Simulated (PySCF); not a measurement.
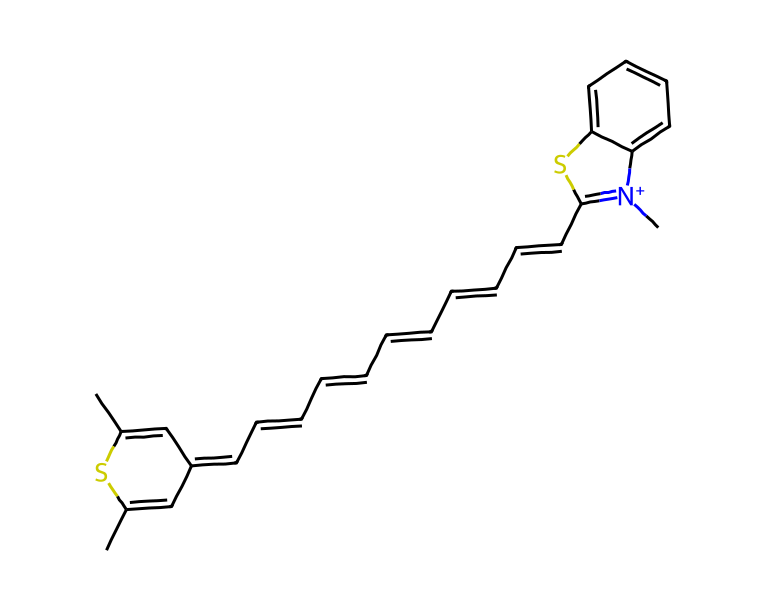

The drawing above gives the connectivity. The species has charge +1 and is a spin singlet. Computed geometry: GFN2-xTB optimisation. No frequency run is at hand to confirm it as a minimum.

What does the molecule look like in three dimensions?

Formula C₂₆H₂₆NS₂⁺. Its SMILES string is `CC1=CC(=C/C=C/C=C/C=C/C=C/C=C/c2sc3ccccc3[n+]2C)C=C(C)S1`. Independent rings (smallest set): 1 of 5 members, 2 of 6 members, 2 of them aromatic. Among its groups: alkene, thioether.

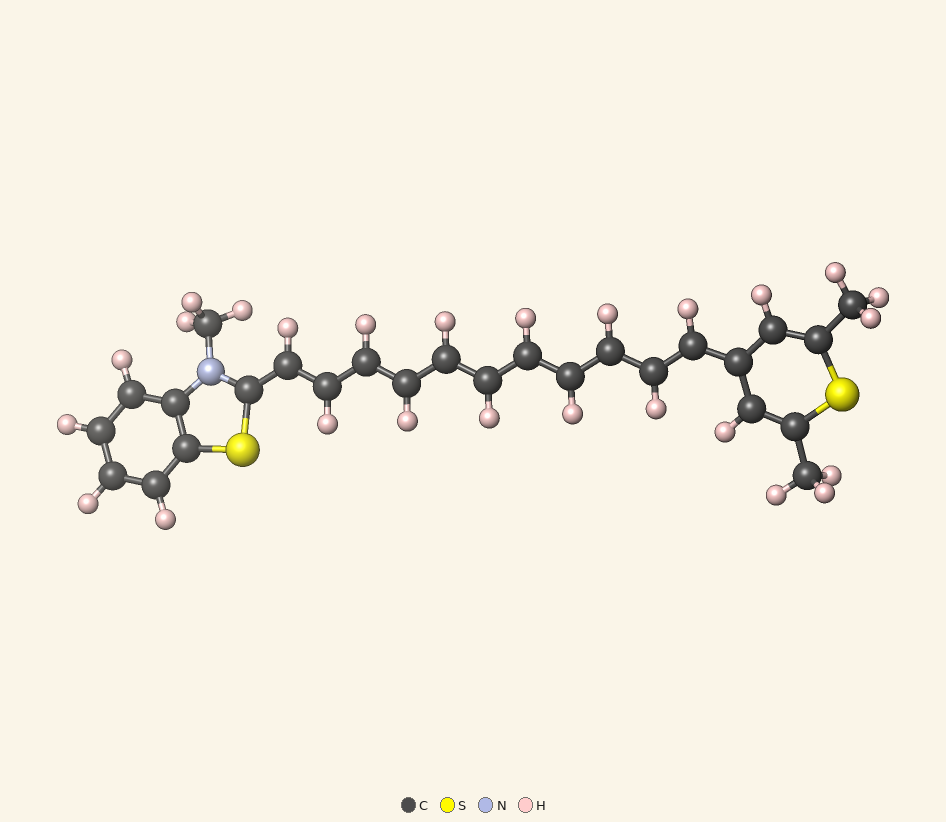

Timing: the TDDFT B3LYP/6-31G* run behind this (55 atoms in its input) took 3.9 min of wall time on 2 threads of Arm Neoverse N1, with a peak memory of 2.1 GiB. The host was shared, so the time is rough.
